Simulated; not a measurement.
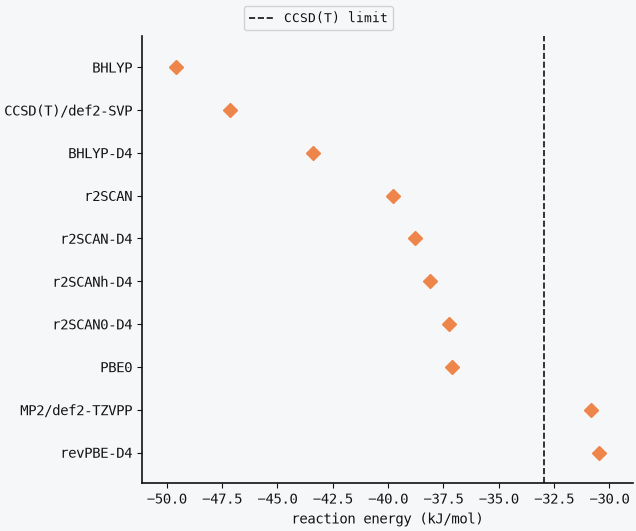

Electronic reaction energy of BSiH₄SCl (S[SiH2]BCl) + HF (F) → BSiH₄SF (FB[SiH2]S) + HCl (Cl) (SMILES in brackets) at several levels (functionals in def2-TZVPP unless a basis is named), isolated molecules at PBE0-D4 triple-zeta geometries, minima by their frequencies, no zero-point or thermal terms. The line is frozen-core CCSD(T) at the basis limit (MP2 extrapolated from triple and quadruple zeta, plus CCSD(T) less MP2 in a smaller set). No dispersion term is added to BHLYP, r2SCAN and PBE0. The distance of CCSD(T)/def2-SVP and MP2/def2-TZVPP to the limit includes basis error. The limit lies 4.9 kJ/mol from CCSD(T)/def2-TZVPP, so the line itself is uncertain by a part of that.

### What do zero-point energy and temperature add?

Zero-point change −3.5 kJ/mol; at 298.15 K and 1 bar the CCSD(T) limit plus thermal terms gives an enthalpy of reaction of −36.9 and a free energy of −38.2 kJ/mol (harmonic PBE0-D4 modes, ideal gas).

### Give the values.

```csv
level,kJ/mol,less CCSD(T) limit
BHLYP,−49.6,−16.7
CCSD(T)/def2-SVP,−47.2,−14.2
BHLYP-D4,−43.4,−10.4
r2SCAN,−39.8,−6.8
r2SCAN-D4,−38.8,−5.9
r2SCANh-D4,−38.1,−5.2
r2SCAN0-D4,−37.2,−4.3
PBE0,−37.1,−4.2
MP2/def2-TZVPP,−30.8,2.1
revPBE-D4,−30.5,2.5
CCSD(T) limit,−32.9,0.0
```

Known limits of this run: one conformer of each flexible molecule.
